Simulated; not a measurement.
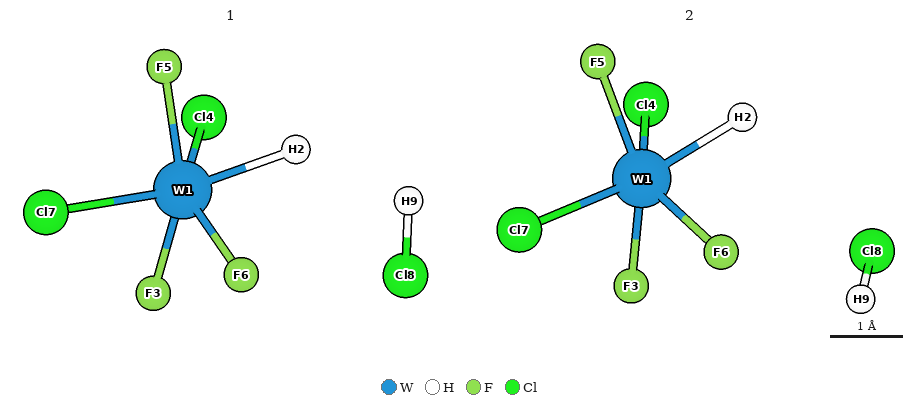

Two geometries of WH₂Cl₃F₃, drawn at one scale. One is the start of a relaxation, the other its converged end. A ball-and-stick model, seen at a tilt.

Level of theory: RKS BHLYP-D4/def2-SVP. Settings: no spin polarisation; force threshold 0.03 eV/Å; at most 50 steps.

Question: Which of the two is the end point?

Answer: Structure 2 is the relaxed one. The run was meant to prepare an end point of a later path (reaction) calculation, from a guessed geometry; whether the relaxed structure still is that end point isn't judged here. The energy falls by 4.41 kcal/mol in 25 accepted moves (32 points after the start). Largest force component: 1.3 eV/Å at the start, 0.015 eV/Å at the end. The line search rejected the trial steps at points 2, 8, 14, 16, 22, 25, 30 of the run, counted from 0. The forces were under the threshold at step 15 (counted from 0), but the run went on from there. The atom that moves furthest after the best rigid fit is H9 (1.41 Å). By element the largest moves are H 1.41 Å, F 0.45 Å, Cl 0.36 Å, W 0.16 Å. Near-neighbour distances that change, for instance: Cl8–H9 1.326 → 1.281 Å, W1–H2 1.705 → 1.667 Å, W1–F6 1.846 → 1.857 Å, W1–Cl7 2.302 → 2.307 Å. Among the angles between lasting bonds that change: F5–W1–F6 117.7° → 121.2°, Cl4–W1–Cl7 130.0° → 133.2°, Cl4–W1–F6 141.0° → 138.3°.

Time and hardware: the BHLYP-D4/def2-SVP relaxation behind this (9 atoms in its input) took 1.7 min of wall time on 4 threads of AMD EPYC 7B13 (Zen 3), with a peak memory of 0.43 GiB. Launch command: `dft run input.yaml --threads 4 --pin off --max-ram 5120MiB --backend cpu --events-out ev --progress --plain --runs-dir out`. The host was shared with other jobs. The program was a development build.
